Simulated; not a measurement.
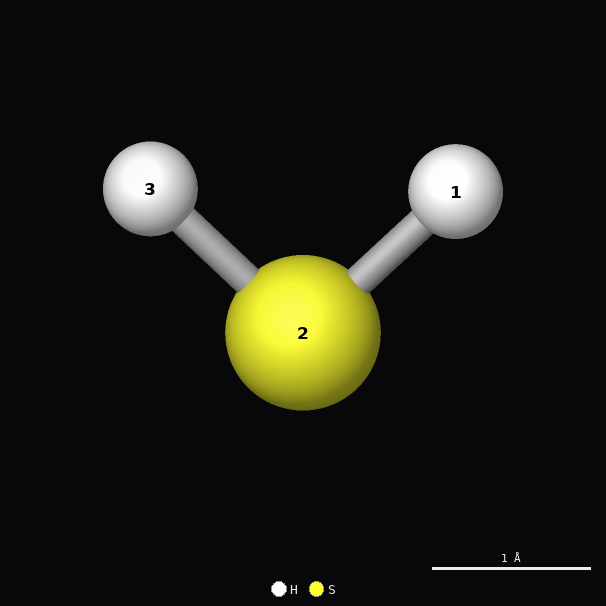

Atoms carry their numbers in the input. The geometry was computed by an optimisation with PBE0-D4/def2-TZVP.

How are the neighbours of atom 2 arranged?

S2 has 2 neighbours (H1 at 1.34, H3 at 1.34 Å); the arrangement is bent.

Timing: the PBE0-D4/def2-TZVP relaxation behind this (3 atoms in its input) took 0.15 s of wall time on 4 threads of Arm Neoverse V2. The host was shared, so the time is rough. The program was a development build.
